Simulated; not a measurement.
Input of the run:

```
crystal:
  lattice:
    - [-1.9521838635, 2.4950480714, 6.3084344019]
    - [1.9521838635, -2.4950480714, 6.3084344019]
    - [1.9521838635, 2.4950480714, -6.3084344019]
  atoms:
    - { symbol: Li, position: [0.2645972729, 0.2645972729, 0.0] }
    - { symbol: Li, position: [0.0, 0.0, 0.0] }
    - { symbol: Li, position: [0.7354027271, 0.7354027271, 0.0] }
    - { symbol: Tl, position: [0.5, 0.0, 0.5] }
    - { symbol: Se, position: [0.8594085434, 0.3594085434, 0.5] }
    - { symbol: Se, position: [0.1405914566, 0.6405914566, 0.5] }
kpoints:
  mp_grid: { grid: [10, 10, 10] }
  band_path:
    path:
      - [0.0, 0.0, 0.0]
      - [0.5, 0.5, -0.5]
      - [0.2739407782, 0.7260592218, -0.2739407782]
      - [-0.2739407782, 0.2739407782, 0.2739407782]
      - [0.2891070144, -0.2891070144, 0.2891070144]
      - [0.7108929856, 0.2891070144, -0.2891070144]
      - [0.0, 0.5, 0.0]
      - [0.25, 0.25, 0.25]
      - [0.5, 0.0, 0.0]
    npoints: 1
hamiltonian:
  xc: r2scan
  dispersion: rvv10
scf:
  occupations: { method: fermi_dirac, width: 0.03 }
  n_extra_bands: 5
output:
  forces: true
  stress: true
  eigenvalues: true
```

Launched with:
```bash
dft run input.yaml --threads 2 --pin off --max-ram 29491MiB --backend cpu --events-out ev --progress --plain --runs-dir out
```

What will the density of states look like?

There is a gap; over the k points computed it is 1.19 eV (indirect; the smallest direct gap is 1.36 eV). The upper group of valence states starts about 3.4 eV under the valence-band top, with a gap beneath it; it holds about 12 electrons a cell.

Spin-orbit coupling is left out, which matters for Tl.

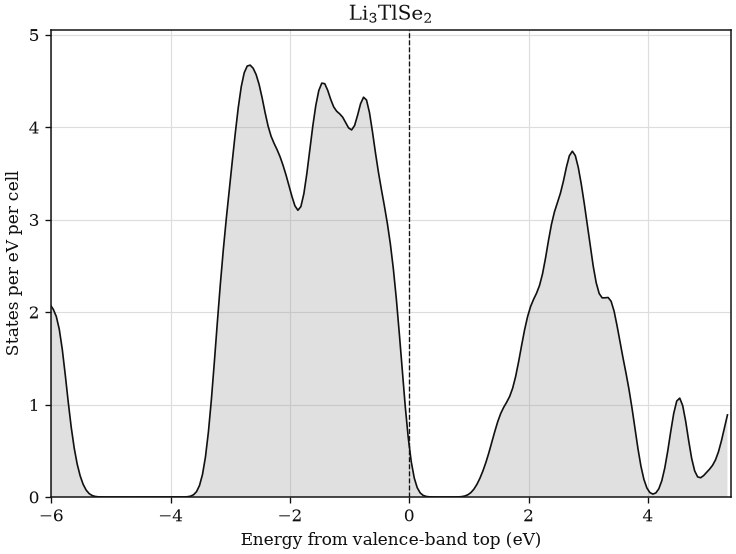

Density of states. Energies are counted from the top of the valence band. The curve is built from the levels of the k mesh with Gaussians 0.3 eV wide, which also blur the band edges.

The r2SCAN+rVV10 single point behind this (6 atoms in its input) took 34 s of wall time on 2 threads of AMD EPYC 7R13 (Zen 3), with a peak memory of 1.3 GiB. The host was shared, and the program was a development build.
